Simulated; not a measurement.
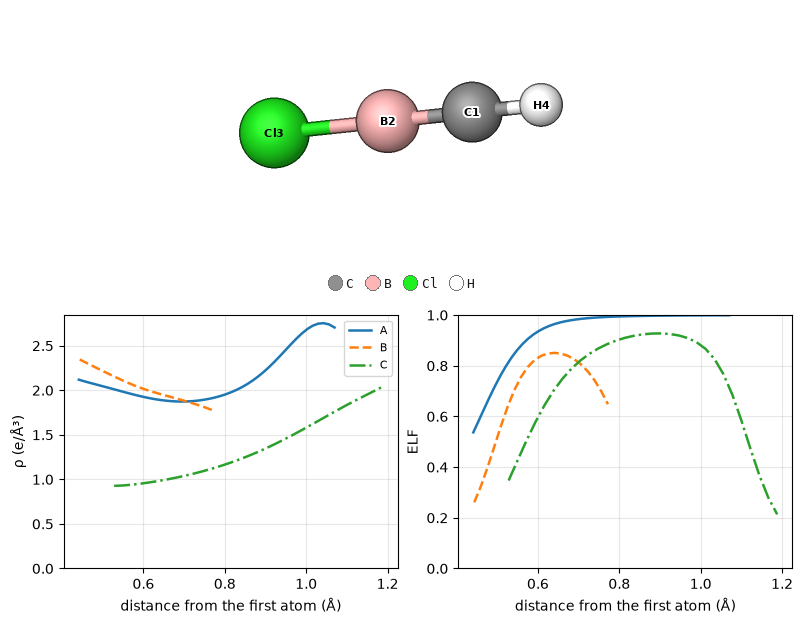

Figure. CHBCl (SMILES C#[B-]Cl) (charge −1). Electron density and ELF along straight lines between neighbouring atoms. The curves leave out the atomic cores. The structure is drawn too.

Geometry: PBE0-D4/def2-TZVPD.

Method: isolated molecule in a Gaussian basis; Kohn-Sham density functional theory, functional PBE0.

```xyz
4

C     0.0000    0.0000   -0.8297
B     0.0000    0.0000    0.4845
Cl    0.0000    0.0000    2.2445
H     0.0000    0.0000   -1.8993
```

Question: Which curve belongs to which contact (B–Cl, C–B and C–H)? The first atom named is at distance zero.

Answer: Curve A: C–H (1.07 Å): ρ at the midpoint is about 2 e/Å³; the ELF climbs to about 1 towards the hydrogen, as it does in any bond to H (a covalent bond by its length). Curve B: C–B (1.31 Å): ρ at the midpoint is about 1.9 e/Å³; the ELF peaks at about 0.85 between the atoms, as expected for localised, covalent bonding. Curve C: B–Cl (1.76 Å): ρ is about 1.3 e/Å³ halfway; the ELF peaks at about 0.95 between the atoms, as expected for a polar covalent bond.

Cost: the run behind this (4 atoms in its input) took 4.5 s on 2 threads of Intel Xeon at 2.5 GHz (Skylake/Cascade Lake). Command: `dft run input.yaml --threads 2 --pin off --max-ram 4350MiB --events-out events.jsonl --progress --plain --runs-dir runs`. The host was shared with other jobs. The program was a development build.
